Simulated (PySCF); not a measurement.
## NMR shielding calculation of C$_{3}$H$_{11}$GeN

C$_{3}$H$_{11}$GeN, computed with GIAO PBE0/pcSseg-1 NMR shielding, non-relativistic, gas phase (PySCF 2.14.0).

The geometry comes from this level: GFN2-xTB. Figures and captions count atoms from 1; the log counts them from 0 in places.

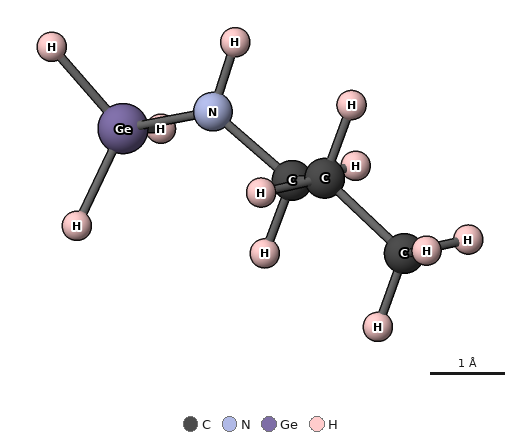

**Figure 1.** The input geometry (ball-and-stick view, seen at a tilt). Sticks mark near contacts.

### Input
```
{"job": {"kind": "nmr", "xc": "PBE0", "basis": "pcSseg-1"}, "charge": 0, "multiplicity": 1}
C     -2.508761     0.021341    -0.417536
C     -1.202285    -0.688518    -0.088074
C      0.005288     0.224997    -0.292581
N      1.234384    -0.446695     0.088972
Ge     2.690360     0.443521     0.672065
H     -3.354573    -0.645776    -0.268556
H     -2.639760     0.891710     0.221884
H     -2.513133     0.354252    -1.453567
H     -1.091027    -1.570808    -0.723324
H     -1.212489    -1.025406     0.950007
H     -0.095127     1.109974     0.343142
H      0.025930     0.567430    -1.337906
H      1.403107    -1.250593    -0.500649
H      3.681403    -0.607034     1.045168
H      2.241627     1.230306     1.860798
H      3.327458     1.400244    -0.308803
```

The first line tells a small driver script what to run in PySCF; the rest is the geometry in Å.

Hardware: 1 CPU thread, shared host.

Command:
```bash
OMP_NUM_THREADS=1 python <driver script> task.json out
```

### Log
```
coarse grid: 55272 points
cycle   1  E = -2251.8865059429  dE = -3.724e-01  |g| = 9.256e-01  |ddm| = 3.460e+00
cycle   2  E = -2251.8354219760  dE =  5.108e-02  |g| = 1.004e+00  |ddm| = 1.097e+00
cycle   3  E = -2251.9615338173  dE = -1.261e-01  |g| = 1.457e-01  |ddm| = 7.559e-01
cycle   4  E = -2251.9654814193  dE = -3.948e-03  |g| = 5.795e-02  |ddm| = 1.579e-01
cycle   5  E = -2251.9660933380  dE = -6.119e-04  |g| = 6.232e-03  |ddm| = 5.086e-02
cycle   6  E = -2251.9661017850  dE = -8.447e-06  |g| = 1.840e-03  |ddm| = 7.429e-03
final grid: 116752 points
cycle   7  E = -2251.9661730174  dE =  2.328e-07  |g| = 2.129e-03  |ddm| = 3.691e-03
cycle   8  E = -2251.9661725080  dE =  5.094e-07  |g| = 2.559e-03  |ddm| = 3.743e-03
cycle   9  E = -2251.9661741262  dE = -1.618e-06  |g| = 1.075e-04  |ddm| = 2.064e-03
cycle  10  E = -2251.9661741275  dE = -1.338e-09  |g| = 1.273e-05  |ddm| = 7.131e-05
cycle  11  E = -2251.9661741275  dE = -3.001e-11  |g| = 3.616e-06  |ddm| = 1.220e-05
```

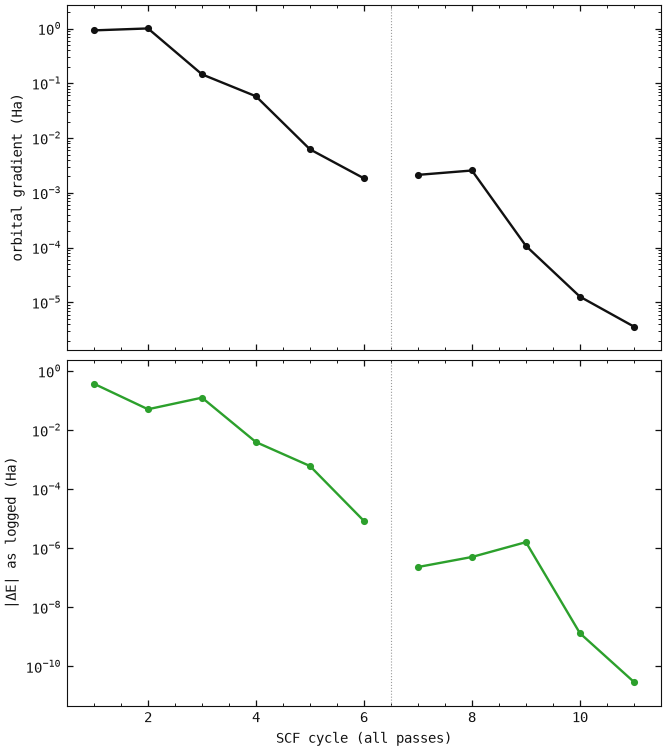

**Figure 2.** Convergence of the self-consistent field: orbital gradient and size of the energy change against the SCF cycle. The dotted line marks the change from a coarse to the final integration grid. The first 6 cycles use a coarse grid, the final grid takes over at cycle 7, and the field converges after 11 cycles in all.

```
converged SCF energy = -2251.9661741275

GIAO shielding tensors (ppm)
atom      isotropic    diamagn.    paramagn.     s11        s22        s33       span
  0 C      173.326     246.227     -72.901    163.443    168.350    188.184     24.741
  1 C      153.415     247.493     -94.079    135.267    152.774    172.203     36.935
  2 C      132.543     246.309    -113.766    105.920    125.869    165.841     59.921
  3 N      246.989     324.212     -77.223    205.216    238.364    297.388     92.172
  4 Ge    1472.181    2755.318   -1283.137   1334.789   1413.587   1668.167    333.379
  5 H       30.524      27.678       2.847     25.926     27.733     37.913     11.987
  6 H       30.901      29.644       1.257     26.462     29.344     36.898     10.436
  7 H       30.834      29.381       1.453     26.596     29.056     36.849     10.253
  8 H       30.366      31.923      -1.557     25.805     30.730     34.562      8.757
  9 H       30.044      31.782      -1.738     25.893     30.185     34.055      8.162
 10 H       29.320      33.148      -3.828     23.801     30.784     33.375      9.574
 11 H       28.607      32.268      -3.662     22.895     29.271     33.653     10.758
 12 H       32.327      34.372      -2.046     21.964     32.413     42.603     20.638
 13 H       27.493      28.606      -1.113     20.620     22.839     39.019     18.400
 14 H       27.521      29.295      -1.775     20.607     23.558     38.397     17.790
 15 H       27.029      28.387      -1.357     20.058     22.130     38.900     18.842
```

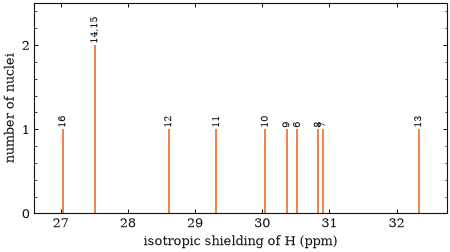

**Figure 3.** Isotropic shieldings of the hydrogen nuclei in this fixed geometry, labelled by atom number; shielding grows to the right, so chemical shift grows to the left. The least shielded is H16 (27.0 ppm), the most shielded H13 (32.3 ppm).

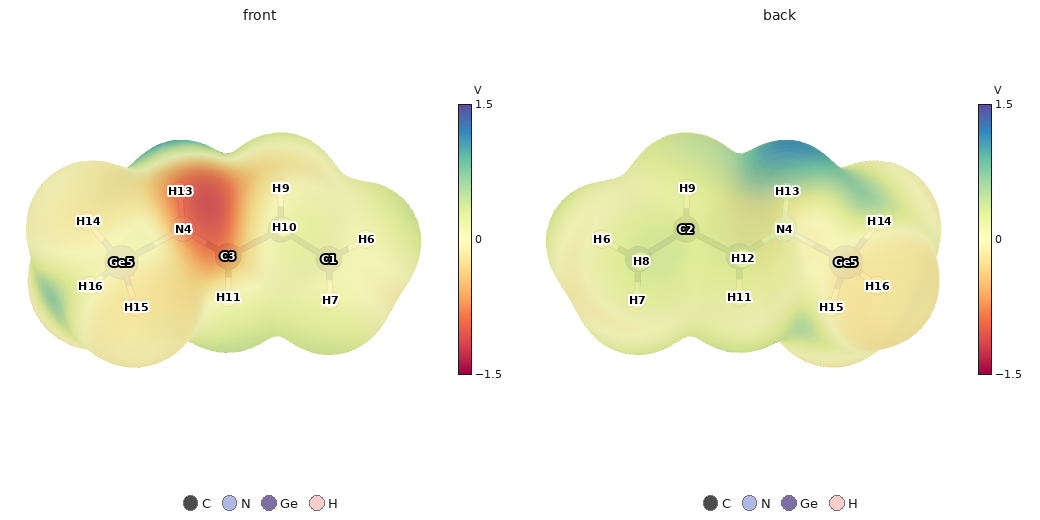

**Figure 4.** The molecular electrostatic potential painted on the density surface at 0.001 e/bohr³, seen at a tilt and from behind; the colour scale runs from red (negative) to blue (positive). Its dipole moment is 0.87 D.

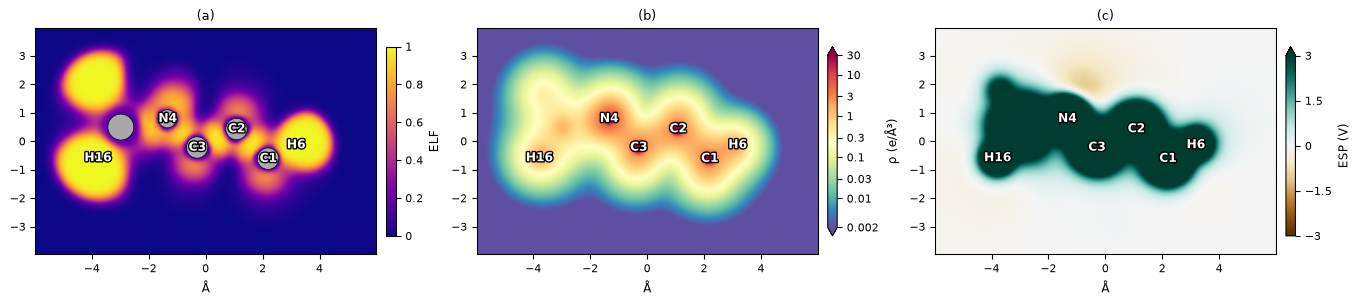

**Figure 5.** (a) electron localisation function; (b) total electron density; (c) electrostatic potential on the plane of atoms C2, C3 and N4. Grey discs, where drawn, cover atomic cores. The section cuts through C, N and H sites. C–C (1.52 Å): ρ at the midpoint is about 1.6 e/Å³; the ELF peaks at about 0.95 between the atoms, which marks a covalent bond.

### Summary

```csv
quantity,value
outcome,converged
total energy,−2251.966174 hartree
HOMO,−6.49 eV
LUMO,0.91 eV
dipole moment,0.87 D
"isotropic shielding, C",132.5 to 173.3 ppm
"isotropic shielding, N",247.0 ppm
"isotropic shielding, Ge",1472.2 ppm
"isotropic shielding, H",27.0 to 32.3 ppm
wall time,21 s
peak memory,0.71 GiB
```

### Remarks

Spin–orbit coupling is left out, which matters for the heavy atoms.

Hardware used: one thread of Arm Neoverse V2. The machine was shared with other jobs.
